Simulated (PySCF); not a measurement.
# C₂H₈ClPSi₂: NMR shifts at several levels of theory

Aim: compute the NMR shifts of C₂H₈ClPSi₂ (`Cl[Si@@H]1CC[SiH2]P1`) at several levels, and see how far they spread and what each costs.

The runs use PySCF 2.14.0, with density-fitted response routines of our own; the level of theory stands in each step. All values are computed, except where a source is named. Atoms count from 0, in the outputs and in this text.

## 1. The starting structure

14 atoms, charge 0, multiplicity 1; geometry from: GFN2-xTB.

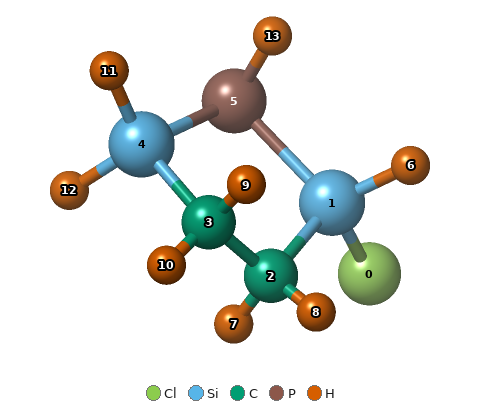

As it starts; chlorine green, silicon blue, carbon teal, phosphorus brown, hydrogen orange, atoms numbered; sticks join atoms by distance.

## 2. Relaxing the molecule at PBE0-D3(BJ)/def2-SVP

What the job is given:

```
{"job": {"xc": "PBE0", "basis": "def2-SVP", "d3": "d3bj", "grid": 1, "kind": "geom"}, "charge": 0, "multiplicity": 1}
Cl     0.613412    -3.083075    -1.333471
Si     0.390924    -1.632793     0.051296
C     -1.129048    -0.551304    -0.391494
C     -0.991816     0.849145     0.201554
Si     0.751602     1.564296    -0.149272
P      2.127824    -0.205253     0.008542
H      0.220004    -2.281910     1.354413
H     -1.198535    -0.475007    -1.479350
H     -2.055517    -1.018312    -0.054091
H     -1.148620     0.797598     1.281427
H     -1.768621     1.503860    -0.194623
H      1.099453     2.606327     0.817687
H      0.839104     2.078808    -1.518660
H      2.249156    -0.152853     1.383879
```

The log of the run:

```text
step   0  E = -1460.54833084  max force = 0.024631
step   1  E = -1460.55263289  max force = 0.009960
step   2  E = -1460.55328427  max force = 0.004519
step   3  E = -1460.55341671  max force = 0.000971
step   4  E = -1460.55343274  max force = 0.000481
step   5  E = -1460.55345347  max force = 0.001779
step   6  E = -1460.55346295  max force = 0.002156
step   7  E = -1460.55347571  max force = 0.001574
step   8  E = -1460.55348715  max force = 0.000471
step   9  E = -1460.55349189  max force = 0.000587
step  10  E = -1460.55349169  max force = 0.001036
step  11  E = -1460.55349595  max force = 0.000701
step  12  E = -1460.55350096  max force = 0.000154
optimisation converged
```

Run time: 1.9 min. Hardware: 1 thread, shared host.

Relaxation path:

| step | energy from step 0 (eV) | largest force component (eV/Å) |
| --- | --- | --- |
| 0 | 0.0000 | 1.2666 |
| 1 | -0.1171 | 0.5122 |
| 2 | -0.1348 | 0.2324 |
| 3 | -0.1384 | 0.0499 |
| 4 | -0.1388 | 0.0247 |
| 5 | -0.1394 | 0.0915 |
| 6 | -0.1397 | 0.1109 |
| 7 | -0.1400 | 0.0809 |
| 8 | -0.1403 | 0.0242 |
| 9 | -0.1404 | 0.0302 |
| 10 | -0.1404 | 0.0533 |
| 11 | -0.1405 | 0.0360 |
| 12 | -0.1407 | 0.0079 |

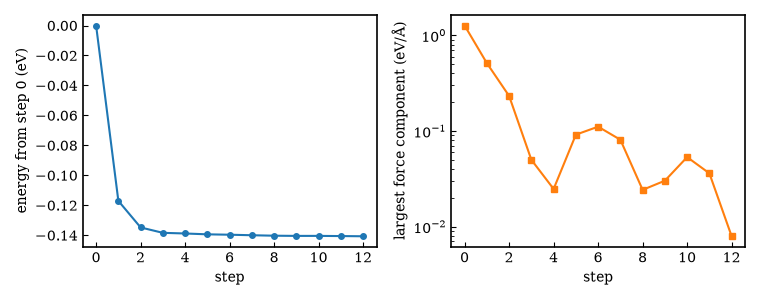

Energy and largest force along the relaxation.

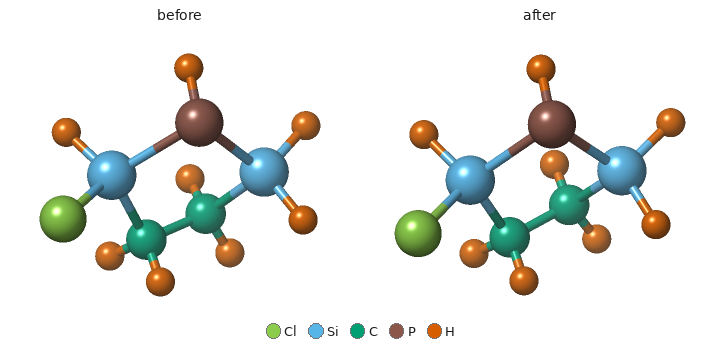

Before and after, at one scale.

Distances of close pairs at the start and the end, largest changes first:

| bond | before (Å) | after (Å) | change (Å) |
| --- | --- | --- | --- |
| Cl0–Si1 | 2.018 | 2.074 | +0.056 |
| P5–H13 | 1.382 | 1.431 | +0.049 |
| Si4–P5 | 2.247 | 2.278 | +0.031 |
| Si4–H11 | 1.464 | 1.494 | +0.030 |
| Si4–H12 | 1.465 | 1.495 | +0.030 |
| Si1–C2 | 1.917 | 1.890 | -0.027 |
| Si1–H6 | 1.466 | 1.492 | +0.026 |
| Si1–P5 | 2.249 | 2.270 | +0.022 |

The final coordinates are the input of the step that follows.

| at the end point | value |
| --- | --- |
| point group (found at 0.08 Å tolerance) | C1 |
| rotational constants (GHz, main isotopes) | 2.493, 1.025, 0.812 |
| dipole moment (D) | 2.87 |

## 3. Shielding tensors: HF/pcSseg-1

What the job is given:

```
{"job": {"kind": "nmr", "xc": "HF", "basis": "pcSseg-1", "pop": false}, "charge": 0, "multiplicity": 1}
Cl    -1.002404    -6.262772    -4.584584
Si    -1.000104    -4.783412    -3.130983
C     -2.433269    -3.593574    -3.451748
C     -2.131986    -2.227503    -2.823285
Si    -0.398617    -1.679184    -3.366873
P      0.900238    -3.545210    -3.227697
H     -1.106416    -5.468066    -1.809978
H     -2.530499    -3.506260    -4.548493
H     -3.379923    -4.028358    -3.089476
H     -2.138757    -2.294038    -1.720975
H     -2.890178    -1.473984    -3.095651
H      0.166556    -0.572340    -2.538324
H     -0.426844    -1.254637    -4.800151
H      0.981067    -3.475494    -1.800527
```

With the program's defaults for keys left out, this is: GIAO HF/pcSseg-1 NMR shielding, non-relativistic, gas phase.

The log of the run:

```text
final grid: 112920 points
cycle   1  E = -1458.3914283686  dE =  6.770e-01  |g| = 4.378e-01  |ddm| = 3.303e+00
cycle   2  E = -1458.4625151627  dE = -7.109e-02  |g| = 1.804e-01  |ddm| = 7.697e-01
cycle   3  E = -1458.4726291114  dE = -1.011e-02  |g| = 5.654e-02  |ddm| = 2.824e-01
cycle   4  E = -1458.4740974309  dE = -1.468e-03  |g| = 1.113e-02  |ddm| = 1.099e-01
cycle   5  E = -1458.4741635857  dE = -6.615e-05  |g| = 3.647e-03  |ddm| = 2.390e-02
cycle   6  E = -1458.4741728740  dE = -9.288e-06  |g| = 1.210e-03  |ddm| = 1.020e-02
cycle   7  E = -1458.4741741576  dE = -1.284e-06  |g| = 3.042e-04  |ddm| = 4.492e-03
cycle   8  E = -1458.4741742422  dE = -8.458e-08  |g| = 7.887e-05  |ddm| = 1.218e-03
cycle   9  E = -1458.4741742468  dE = -4.613e-09  |g| = 2.262e-05  |ddm| = 2.613e-04
cycle  10  E = -1458.4741742472  dE = -4.229e-10  |g| = 6.262e-06  |ddm| = 7.722e-05
converged SCF energy = -1458.4741742472

GIAO shielding tensors (ppm)
atom      isotropic    diamagn.    paramagn.     s11        s22        s33       span
  0 Cl     995.259    1141.952    -146.692    960.214    996.885   1028.679     68.465
  1 Si     360.390     870.777    -510.387    288.520    384.610    408.041    119.522
  2 C      178.743     246.607     -67.864    165.765    178.825    191.639     25.874
  3 C      185.301     258.488     -73.187    176.747    184.800    194.356     17.608
  4 Si     415.472     878.873    -463.401    350.420    426.507    469.488    119.068
  5 P      661.762     968.895    -307.133    598.806    652.127    734.353    135.547
  6 H       26.699      26.657       0.042     22.637     25.115     32.346      9.708
  7 H       31.304      24.719       6.584     26.461     29.709     37.741     11.280
  8 H       30.271      24.764       5.508     24.338     28.411     38.065     13.727
  9 H       31.665      38.250      -6.585     27.111     28.446     39.438     12.327
 10 H       30.599      34.453      -3.854     24.742     27.444     39.612     14.870
 11 H       27.439      31.210      -3.771     23.407     24.822     34.088     10.681
 12 H       27.758      31.060      -3.302     23.840     25.246     34.190     10.350
 13 H       31.307      33.693      -2.386     26.040     26.805     41.076     15.036
```

Wall time 10 s (1 thread, shared host).

Shifts follow as δ = σ(reference) − σ, with reference shieldings (ppm) from runs at the same level and on the same kind of geometry: 1H TMS 31.69, 13C TMS 190.8, 29Si TMS 393.4, 31P H3PO4 356.2, 35Cl HCl 956. The references are single molecules in the gas phase, so shifts against H2O, NH3, PH3, H3PO4 or CFCl3 are not on the usual liquid scales and can be off by tens of ppm.

| atoms | environment | σ (ppm) | δ (ppm) |
| --- | --- | --- | --- |
| C2 | sp3 CH2 bonded to Si | 178.7 | 12.1 |
| C3 | sp3 CH2 bonded to Si | 185.3 | 5.5 |
| H6 | hydrogen on a silicon bonded to C, Cl, P, in a 5-membered ring | 26.70 | 4.99 |
| H11 | hydrogen on a silicon bonded to C, P, in a 5-membered ring | 27.44 | 4.25 |
| H12 | hydrogen on a silicon bonded to C, P, in a 5-membered ring | 27.76 | 3.93 |
| H8 | hydrogen on an sp3 CH2 bonded to Si | 30.27 | 1.41 |
| H10 | hydrogen on an sp3 CH2 bonded to Si | 30.60 | 1.09 |
| H7 | hydrogen on an sp3 CH2 bonded to Si | 31.30 | 0.38 |
| H13 | hydrogen on a phosphorus bonded to 2 Si, in a 5-membered ring | 31.31 | 0.38 |
| H9 | hydrogen on an sp3 CH2 bonded to Si | 31.67 | 0.02 |
| Cl0 | chlorine bonded to Si | 995 | -39 |
| Si1 | silicon bonded to C, Cl, P, H, in a 5-membered ring | 360.4 | 33.0 |
| Si4 | silicon bonded to C, P, 2 H, in a 5-membered ring | 415.5 | -22.0 |
| P5 | phosphorus bonded to 2 Si, H, in a 5-membered ring | 661.8 | -305.5 |

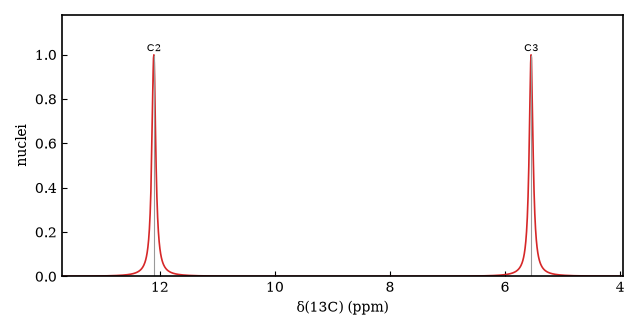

13C lines at the computed shifts, without couplings. Lines are broadened to a width of 0.08 ppm (Lorentzian).

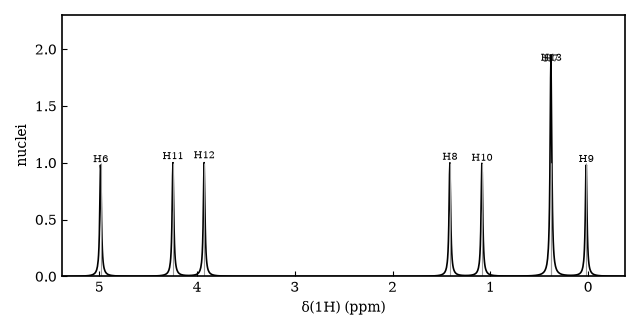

1H lines at the computed shifts, without couplings. Lines are broadened to a width of 0.02 ppm (Lorentzian).

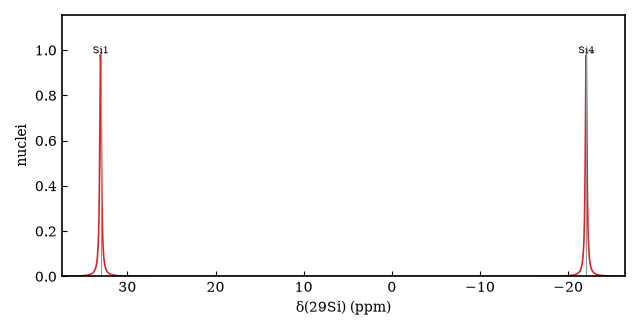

29Si lines at the computed shifts, without couplings. Lines are broadened to a width of 0.22 ppm (Lorentzian).

## 4. Nuclear shieldings: LDA/pcSseg-1

The job, as its differences from that of step 3:

```diff
@@ -1,2 +1,2 @@
-{"job": {"kind": "nmr", "xc": "HF", "basis": "pcSseg-1", "pop": false}, "charge": 0, "multiplicity": 1}
+{"job": {"kind": "nmr", "xc": "LDA", "basis": "pcSseg-1", "pop": false}, "charge": 0, "multiplicity": 1}
 Cl    -1.002404    -6.262772    -4.584584
```

Method: GIAO LDA/pcSseg-1 NMR shielding, non-relativistic, gas phase.

The log of the run:

```text
coarse grid: 13632 points
cycle   1  E = -1455.6991735051  dE =  3.013e-01  |g| = 5.644e-01  |ddm| = 3.505e+00
cycle   2  E = -1455.5362162023  dE =  1.630e-01  |g| = 9.504e-01  |ddm| = 1.598e+00
cycle   3  E = -1455.7794197935  dE = -2.432e-01  |g| = 1.118e-01  |ddm| = 1.124e+00
cycle   4  E = -1455.7825118118  dE = -3.092e-03  |g| = 5.794e-02  |ddm| = 2.551e-01
cycle   5  E = -1455.7834078502  dE = -8.960e-04  |g| = 1.066e-02  |ddm| = 9.883e-02
cycle   6  E = -1455.7834416244  dE = -3.377e-05  |g| = 3.916e-03  |ddm| = 2.185e-02
cycle   7  E = -1455.7834459198  dE = -4.295e-06  |g| = 9.624e-04  |ddm| = 6.682e-03
final grid: 112920 points
cycle   8  E = -1455.7914240583  dE = -1.875e-05  |g| = 2.982e-03  |ddm| = 1.866e-02
cycle   9  E = -1455.7914187642  dE =  5.294e-06  |g| = 5.264e-03  |ddm| = 9.958e-03
cycle  10  E = -1455.7914265975  dE = -7.833e-06  |g| = 5.027e-04  |ddm| = 6.510e-03
cycle  11  E = -1455.7914266779  dE = -8.048e-08  |g| = 1.794e-04  |ddm| = 1.194e-03
cycle  12  E = -1455.7914266877  dE = -9.724e-09  |g| = 4.322e-05  |ddm| = 3.187e-04
cycle  13  E = -1455.7914266881  dE = -4.666e-10  |g| = 1.398e-05  |ddm| = 7.424e-05
converged SCF energy = -1455.7914266881

GIAO shielding tensors (ppm)
atom      isotropic    diamagn.    paramagn.     s11        s22        s33       span
  0 Cl     900.010    1142.196    -242.186    862.201    903.846    933.983     71.782
  1 Si     261.294     875.685    -614.391    153.565    299.909    330.407    176.842
  2 C      159.006     246.938     -87.932    138.447    162.658    175.913     37.466
  3 C      168.066     258.350     -90.283    153.217    168.616    182.366     29.148
  4 Si     340.665     883.609    -542.944    246.124    362.467    413.403    167.279
  5 P      597.822     969.212    -371.390    538.977    612.513    641.977    103.000
  6 H       24.573      26.260      -1.687     20.603     23.308     29.807      9.204
  7 H       30.042      24.602       5.440     25.433     28.863     35.830     10.396
  8 H       28.916      24.466       4.450     23.430     27.538     35.780     12.350
  9 H       30.389      36.331      -5.942     25.787     27.686     37.693     11.906
 10 H       29.326      32.674      -3.348     23.604     26.689     37.685     14.081
 11 H       25.741      30.232      -4.491     21.744     23.496     31.984     10.239
 12 H       26.290      29.979      -3.689     22.229     24.106     32.535     10.306
 13 H       29.709      31.046      -1.337     24.528     25.550     39.049     14.521
```

Run time: 22 s. Hardware: 1 thread, shared host.

In short: δ C2 21.7, C3 12.7, Cl0 45, Si1 57.1, H6 6.26, H11 5.09 ppm.

(Continued in part 2 of 2.)
